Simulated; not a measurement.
# Se adsorbed on Al: density of states

Se on a (100) slab of Al, 5 metal layers, one Se atom per 2 × 2 cell, on a bridge between two metal atoms. A PBE calculation by the program (a plane-wave cutoff of 420 eV and 8 × 8 × 1 k-points). Curves are smoothed (Gaussian, σ = 0.15 eV).

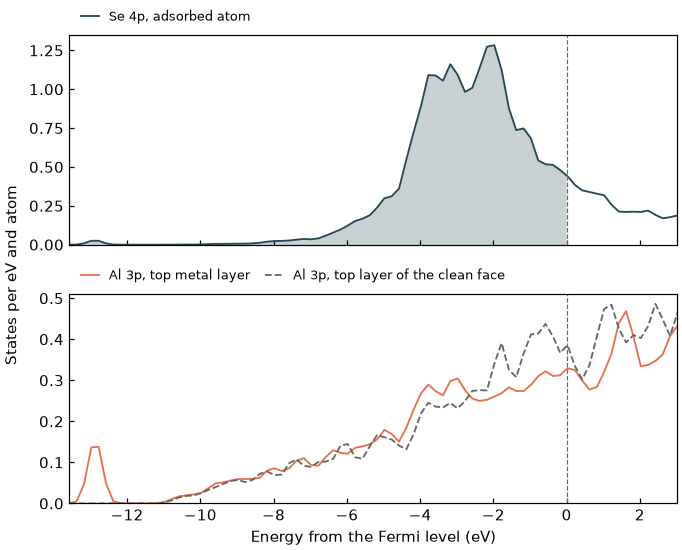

The filled Se 4p states hold 4.4 electrons and peak at −2.0 eV. The work function is 4.84 eV, against 4.27 eV for the clean face.

What the underlying runs cost (PBE, cutoff 420 eV), all on 4 threads of Arm Neoverse V1, shared host:

| run | formula | atoms | k-mesh | wall time |
| --- | --- | --- | --- | --- |
| relaxation of atoms and DOS | Al | 5 | 14×14×1 | 7 s |
| SCF, states at listed k-points, fields at the nuclei and DOS | Al20Se | 21 | 8×8×1 | 2.1 min |
